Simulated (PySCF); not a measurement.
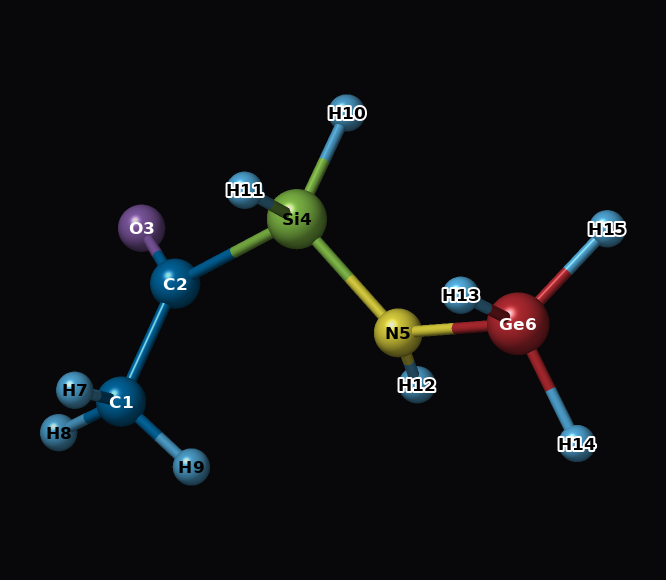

The geometry was computed by an optimisation with GFN2-xTB. No frequency run is at hand to confirm it as a minimum. Electric field gradients from the ground-state density, B3LYP/pcJ-1 (pcSseg-1 on Ge) (PySCF 2.14.0), non-relativistic apart from any core potentials.

Give the largest field-gradient component, the quadrupole coupling constant and the asymmetry for 17O at O3 (Q = −25.6 mb), 14N at N5 (Q = 20.44 mb), 73Ge at Ge6 (Q = −196 mb).

```json
{"atom": "O3", "V_zz (a.u.)": "−2.117", "e²qQ/h (MHz)": "12.73", "η": "0.60"}
{"atom": "N5", "V_zz (a.u.)": "−0.826", "e²qQ/h (MHz)": "−3.97", "η": "0.37"}
{"atom": "Ge6", "V_zz (a.u.)": "0.988", "e²qQ/h (MHz)": "−45.5", "η": "0.07"}
```

The geometry is semi-empirical. Around Ge, Si such bond lengths and angles can be off by a tenth of an ångström or more and by several degrees, and values that hang on the shape move with them.

Time and hardware: the PySCF run behind this (15 atoms in its input) took 59 s of wall time on one thread of AMD EPYC 9R45, with a peak memory of 1.1 GiB. The host was shared with other jobs.
